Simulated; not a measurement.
## Nudged elastic band of CH7BrSSi (part 1 of 2)

System: CH7BrSSi.
Method: RKS PBE0-D4/def2-SVP.

It belongs to a series of runs on one base structure; here: band between the two ends. Figures and captions count atoms from 1; the log counts them from 0 in places.

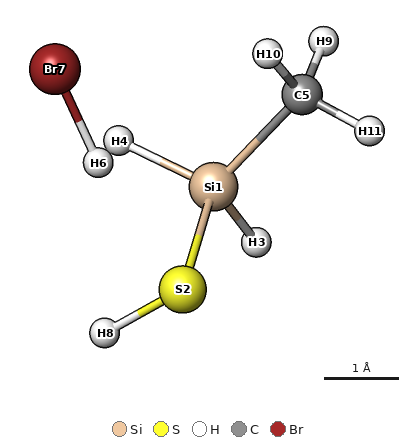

**Figure 1.** The input geometry (ball-and-stick view, seen at a tilt; atoms are numbered from 1 in the order of the input). Bond lengths as drawn: Br–H 1.45 Å, C–H 1.10 Å, C–Si 1.87 Å, H–S 1.35 Å, H–Si 1.49 Å and S–Si 2.18 Å.

## The input
```yaml
crystal:
  periodic: [false, false, false]
  atoms:
    - { symbol: Si, position_ang: [-0.862083, -0.468906, -0.076825] }
    - { symbol: S, position_ang: [0.911511, -1.706714, 0.18324] }
    - { symbol: H, position_ang: [-1.948093, -1.293089, -0.685626] }
    - { symbol: H, position_ang: [-1.312327, 0.003672, 1.264933] }
    - { symbol: C, position_ang: [-0.340849, 0.935947, -1.189483] }
    - { symbol: H, position_ang: [1.783618, 0.014847, 1.436125] }
    - { symbol: Br, position_ang: [2.069477, 1.265871, 2.111605] }
    - { symbol: H, position_ang: [0.4112, -2.437144, 1.204272] }
    - { symbol: H, position_ang: [-1.200908, 1.590588, -1.399954] }
    - { symbol: H, position_ang: [0.441444, 1.536687, -0.700372] }
    - { symbol: H, position_ang: [0.04701, 0.558241, -2.147816] }
basis:
  gaussian: { orbitals: def2-SVP }
hamiltonian:
  xc: pbe0
  dispersion: d4
neb:
  order_check: false
  images: 7
  f_tol: 0.03
  max_iterations: 60
  final_atoms:
    - { symbol: Si, position_ang: [-0.98039752, 0.5366781, 0.58907741] }
    - { symbol: S, position_ang: [1.93497125, -2.09244799, -0.18012877] }
    - { symbol: H, position_ang: [-1.36774957, -0.89870555, 0.69885729] }
    - { symbol: H, position_ang: [-2.1376057, 1.3893051, 0.98468025] }
    - { symbol: C, position_ang: [-0.32952762, 0.96877699, -1.10148857] }
    - { symbol: H, position_ang: [1.9634215, -1.19027341, 0.82652067] }
    - { symbol: Br, position_ang: [0.60856686, 0.90020791, 2.13749382] }
    - { symbol: H, position_ang: [0.9150981, -2.76703013, 0.39013951] }
    - { symbol: H, position_ang: [-1.13262194, 0.85600291, -1.84777902] }
    - { symbol: H, position_ang: [0.03118445, 2.00761498, -1.12988406] }
    - { symbol: H, position_ang: [0.49466019, 0.2898711, -1.36738953] }
  initial_path:
    images:
      - { positions_ang: [[-0.862083, -0.468906, -0.076825], [0.911511, -1.706714, 0.18324], [-1.948093, -1.293089, -0.685626], [-1.312327, 0.003672, 1.264933], [-0.340849, 0.935947, -1.189483], [1.783618, 0.014847, 1.436125], [2.069477, 1.265871, 2.111605], [0.4112, -2.437144, 1.204272], [-1.200908, 1.590588, -1.399954], [0.441444, 1.536687, -0.700372], [0.04701, 0.558241, -2.147816]] }
      - { positions_ang: [[-0.82592699, -0.38230692, -0.00969985], [0.94224842, -1.76454311, 0.20237012], [-1.85319224, -1.24530982, -0.64729159], [-1.33910764, -0.00693734, 1.3148912], [-0.3273176, 0.97585962, -1.1909251], [1.80895674, -0.14679243, 1.36089716], [1.83581486, 1.2278461, 2.01583951], [0.46163522, -2.4268892, 1.2611157], [-1.19620156, 1.60780698, -1.4097587], [0.45550866, 1.60364456, -0.76361309], [0.03758214, 0.55762156, -2.13372635]] }
      - { positions_ang: [[-0.78977099, -0.29570785, 0.05742531], [0.97298583, -1.82237221, 0.22150025], [-1.75829148, -1.19753064, -0.60895718], [-1.36588828, -0.01754668, 1.3648494], [-0.3137862, 1.01577223, -1.19236721], [1.83429548, -0.30843186, 1.28566931], [1.60215272, 1.18982121, 1.92007401], [0.51207044, -2.41663439, 1.31795939], [-1.19149512, 1.62502596, -1.41956341], [0.46957332, 1.67060213, -0.82685419], [0.02815428, 0.55700211, -2.11963669]] }
      - { positions_ang: [[-0.75361498, -0.20910877, 0.12455046], [1.00372325, -1.88020132, 0.24063037], [-1.66339071, -1.14975146, -0.57062276], [-1.39266892, -0.02815603, 1.4148076], [-0.30025479, 1.05568485, -1.19380931], [1.85963421, -0.47007129, 1.21044147], [1.36849058, 1.15179631, 1.82430852], [0.56250565, -2.40637959, 1.37480309], [-1.18678868, 1.64224494, -1.42936811], [0.48363798, 1.73755969, -0.89009528], [0.01872642, 0.55638267, -2.10554704]] }
      - { positions_ang: [[-0.71745897, -0.1225097, 0.19167561], [1.03446066, -1.93803043, 0.2597605], [-1.56848995, -1.10197227, -0.53228835], [-1.41944956, -0.03876537, 1.4647658], [-0.28672339, 1.09559746, -1.19525142], [1.88497295, -0.63171072, 1.13521363], [1.13482845, 1.11377141, 1.72854302], [0.61294087, -2.39612479, 1.43164679], [-1.18208225, 1.65946392, -1.43917281], [0.49770263, 1.80451725, -0.95333637], [0.00929856, 0.55576323, -2.09145739]] }
      - { positions_ang: [[-0.78319361, 0.04228725, 0.29102606], [1.25958831, -1.97663482, 0.14978818], [-1.51830486, -1.05115559, -0.22450194], [-1.5989886, 0.31825225, 1.34474441], [-0.29742445, 1.06389234, -1.17181071], [1.90458509, -0.77135139, 1.05804039], [1.00326305, 1.06038054, 1.83078072], [0.68848018, -2.48885112, 1.17126997], [-1.16971717, 1.45859867, -1.54132437], [0.38107309, 1.85529168, -0.9974733], [0.13063896, 0.48929019, -1.91044042]] }
      - { positions_ang: [[-0.84892824, 0.2070842, 0.39037651], [1.48471596, -2.01523921, 0.03981587], [-1.46811976, -1.00033891, 0.08328447], [-1.77852763, 0.67526987, 1.22472302], [-0.30812551, 1.03218722, -1.14836999], [1.92419722, -0.91099206, 0.98086715], [0.87169765, 1.00698966, 1.93301842], [0.76401949, -2.58157746, 0.91089315], [-1.15735209, 1.25773342, -1.64347592], [0.26444354, 1.90606611, -1.04161022], [0.25197937, 0.42281716, -1.72942346]] }
      - { positions_ang: [[-0.91466288, 0.37188115, 0.48972696], [1.7098436, -2.0538436, -0.07015645], [-1.41793467, -0.94952223, 0.39107088], [-1.95806667, 1.03228748, 1.10470164], [-0.31882656, 1.00048211, -1.12492928], [1.94380936, -1.05063274, 0.90369391], [0.74013226, 0.95359878, 2.03525612], [0.8395588, -2.6743038, 0.65051633], [-1.14498701, 1.05686816, -1.74562747], [0.147814, 1.95684055, -1.08574714], [0.37331978, 0.35634413, -1.54840649]] }
      - { positions_ang: [[-0.98039752, 0.5366781, 0.58907741], [1.93497125, -2.09244799, -0.18012877], [-1.36774957, -0.89870555, 0.69885729], [-2.1376057, 1.3893051, 0.98468025], [-0.32952762, 0.96877699, -1.10148857], [1.9634215, -1.19027341, 0.82652067], [0.60856686, 0.90020791, 2.13749382], [0.9150981, -2.76703013, 0.39013951], [-1.13262194, 0.85600291, -1.84777902], [0.03118445, 2.00761498, -1.12988406], [0.49466019, 0.2898711, -1.36738953]] }
```

Hardware: 2 threads of Intel Xeon (Sapphire Rapids), 16 GiB of memory available, shared host.

Launch command:
```bash
dft run input.yaml --threads 2 --pin off --max-ram 3072MiB --backend cpu --events-out ev --progress --plain --runs-dir out
```

## Output
```
Engine: dft, x86_64-unknown-linux-gnu
Functional definition: PBE0
  parameter a = 0.25
  parameter kappa = 0.804
  parameter beta = 0.06672455060314922
  exchange = (1 - a)*pbe_x(kappa = kappa, mu = beta*pi^2/3) + a*exact_x
  correlation = pbe_c(beta = beta)
1222 factors; integrals over basis functions are off by at most 2.8e-4 eV
mean field evaluation 1: about -89876.1371 eV, gradient 3.9e1 eV
mean field evaluation 2: about -89875.0197 eV, gradient 4.2e1 eV
mean field evaluation 4: about -89879.8716 eV, gradient 7.8e-1 eV
mean field evaluation 8: about -89879.8801 eV, gradient 1.5e-2 eV
mean field -89879.88011821 eV, -3303.0246715732 hartree, gradient 1.9e-5 eV, S^2 0.000000; 0 other end points of the search recorded, 0 dependent functions left out
the calculation of the forces begins
reference -89879.88014687 eV, -3303.0246726267 hartree; 39, 39 occupied and 78, 78 virtual orbitals, 1222 factors
1225 factors; integrals over basis functions are off by at most 7.6e-4 eV
mean field evaluation 16: about -89875.1403 eV, gradient 4.3e1 eV
mean field -89880.15035701 eV, -3303.0346026661 hartree, gradient 2.2e-5 eV, S^2 0.000000; 0 other end points of the search recorded, 0 dependent functions left out
[... from here on the field's lines of each further geometry are left out, up to the last ...]
NEB iter   1: max|band force component| = 4.125e0 eV/Å  barrier→ = 2.3210 eV  barrier← = 2.5844 eV  Δτ_max = 0.2000 Å  (222 SCF iters)
NEB iter   2: max|band force component| = 1.499e0 eV/Å  barrier→ = 1.3847 eV  barrier← = 1.6482 eV  Δτ_max = 0.2000 Å  (192 SCF iters)
NEB iter   3: max|band force component| = 2.273e0 eV/Å  barrier→ = 1.3261 eV  barrier← = 1.5896 eV  Δτ_max = 0.1000 Å  (192 SCF iters)
NEB iter   4: max|band force component| = 7.672e-1 eV/Å  barrier→ = 1.2180 eV  barrier← = 1.4815 eV  Δτ_max = 0.2000 Å  (183 SCF iters)
NEB iter   5: max|band force component| = 1.530e0 eV/Å  barrier→ = 1.1275 eV  barrier← = 1.3909 eV  Δτ_max = 0.0958 Å  (185 SCF iters)
NEB iter   6: max|band force component| = 7.446e-1 eV/Å  barrier→ = 1.1058 eV  barrier← = 1.3693 eV  Δτ_max = 0.0761 Å  (180 SCF iters)
NEB iter   7: max|band force component| = 4.586e-1 eV/Å  barrier→ = 1.0903 eV  barrier← = 1.3538 eV  CI = image 3  Δτ_max = 0.1000 Å  (170 SCF iters)
NEB iter   8: max|band force component| = 5.345e-1 eV/Å  barrier→ = 1.1462 eV  barrier← = 1.4097 eV  CI = image 3  Δτ_max = 0.0997 Å  (176 SCF iters)
NEB iter   9: max|band force component| = 7.346e-1 eV/Å  barrier→ = 1.2170 eV  barrier← = 1.4804 eV  CI = image 3  Δτ_max = 0.0927 Å  (181 SCF iters)
NEB iter  10: max|band force component| = 3.001e-1 eV/Å  barrier→ = 1.1895 eV  barrier← = 1.4529 eV  CI = image 3  Δτ_max = 0.0637 Å  (185 SCF iters)
NEB iter  11: max|band force component| = 1.379e-1 eV/Å  barrier→ = 1.1862 eV  barrier← = 1.4496 eV  CI = image 3  Δτ_max = 0.0303 Å  (174 SCF iters)
NEB iter  12: max|band force component| = 5.670e-2 eV/Å  barrier→ = 1.1829 eV  barrier← = 1.4463 eV  CI = image 3  Δτ_max = 0.0331 Å  (172 SCF iters)
NEB iter  13: max|band force component| = 6.744e-2 eV/Å  barrier→ = 1.1806 eV  barrier← = 1.4440 eV  CI = image 3  Δτ_max = 0.0167 Å  (175 SCF iters)
NEB iter  14: max|band force component| = 6.327e-2 eV/Å  barrier→ = 1.1790 eV  barrier← = 1.4425 eV  CI = image 3  Δτ_max = 0.0083 Å  (170 SCF iters)
NEB iter  15: max|band force component| = 5.513e-2 eV/Å  barrier→ = 1.1786 eV  barrier← = 1.4420 eV  CI = image 3  Δτ_max = 0.0083 Å  (151 SCF iters)
NEB iter  16: max|band force component| = 4.643e-2 eV/Å  barrier→ = 1.1782 eV  barrier← = 1.4416 eV  CI = image 3  Δτ_max = 0.0167 Å  (152 SCF iters)
NEB iter  17: max|band force component| = 3.128e-2 eV/Å  barrier→ = 1.1775 eV  barrier← = 1.4409 eV  CI = image 3  Δτ_max = 0.0332 Å  (168 SCF iters)
NEB iter  18: max|band force component| = 3.905e-2 eV/Å  barrier→ = 1.1763 eV  barrier← = 1.4397 eV  CI = image 3  Δτ_max = 0.0166 Å  (174 SCF iters)
NEB iter  19: max|band force component| = 3.784e-2 eV/Å  barrier→ = 1.1754 eV  barrier← = 1.4389 eV  CI = image 3  Δτ_max = 0.0167 Å  (162 SCF iters)
NEB iter  20: max|band force component| = 3.358e-2 eV/Å  barrier→ = 1.1747 eV  barrier← = 1.4382 eV  CI = image 3  Δτ_max = 0.0166 Å  (171 SCF iters)
NEB iter  21: max|band force component| = 3.079e-2 eV/Å  barrier→ = 1.1740 eV  barrier← = 1.4375 eV  CI = image 3  Δτ_max = 0.0167 Å  (155 SCF iters)
NEB iter  22: max|band force component| = 3.991e-2 eV/Å  barrier→ = 1.1734 eV  barrier← = 1.4369 eV  CI = image 3  Δτ_max = 0.0166 Å  (169 SCF iters)
NEB iter  23: max|band force component| = 3.624e-2 eV/Å  barrier→ = 1.1729 eV  barrier← = 1.4363 eV  CI = image 3  Δτ_max = 0.0167 Å  (157 SCF iters)
NEB iter  24: max|band force component| = 3.849e-2 eV/Å  barrier→ = 1.1724 eV  barrier← = 1.4359 eV  CI = image 3  Δτ_max = 0.0166 Å  (156 SCF iters)
NEB iter  25: max|band force component| = 3.987e-2 eV/Å  barrier→ = 1.1720 eV  barrier← = 1.4354 eV  CI = image 3  Δτ_max = 0.0166 Å  (162 SCF iters)
NEB iter  26: max|band force component| = 4.417e-2 eV/Å  barrier→ = 1.1716 eV  barrier← = 1.4350 eV  CI = image 3  Δτ_max = 0.0332 Å  (162 SCF iters)
NEB iter  27: max|band force component| = 4.420e-2 eV/Å  barrier→ = 1.1711 eV  barrier← = 1.4345 eV  CI = image 3  Δτ_max = 0.0332 Å  (174 SCF iters)
NEB iter  28: max|band force component| = 4.335e-2 eV/Å  barrier→ = 1.1707 eV  barrier← = 1.4341 eV  CI = image 3  Δτ_max = 0.0332 Å  (173 SCF iters)
NEB iter  29: max|band force component| = 3.187e-2 eV/Å  barrier→ = 1.1704 eV  barrier← = 1.4339 eV  CI = image 3  Δτ_max = 0.0323 Å  (172 SCF iters)
NEB iter  30: max|band force component| = 2.668e-2 eV/Å  barrier→ = 1.1702 eV  barrier← = 1.4337 eV  CI = image 3  Δτ_max = 0.0112 Å  (164 SCF iters)
the calculation of the forces begins
reference -89880.13713500 eV, -3303.0341167662 hartree; 39, 39 occupied and 78, 78 virtual orbitals, 1224 factors
1224 factors; integrals over basis functions are off by at most 6.1e-4 eV
mean field evaluation 1472: about -89878.6762 eV, gradient 6.0e-2 eV
mean field -89878.68593994 eV, -3302.9807863313 hartree, gradient 1.6e-5 eV, S^2 0.000000; 1 other end points of the search recorded, 0 dependent functions left out
the calculation of the forces begins
reference -89878.68596749 eV, -3302.9807873437 hartree; 39, 39 occupied and 78, 78 virtual orbitals, 1224 factors
NEB iter  31: max|band force component| = 2.661e-2 eV/Å  barrier→ = 1.1701 eV  barrier← = 1.4336 eV  CI = image 3  Δτ_max = 0.0000 Å  (198 SCF iters)
```

The PBE0-D4/def2-SVP path search behind this (11 atoms in its input) took 8.5 min of wall time on 2 threads of Intel Xeon Platinum 8488C (Sapphire Rapids). The machine was shared with other jobs. The program was a development build.
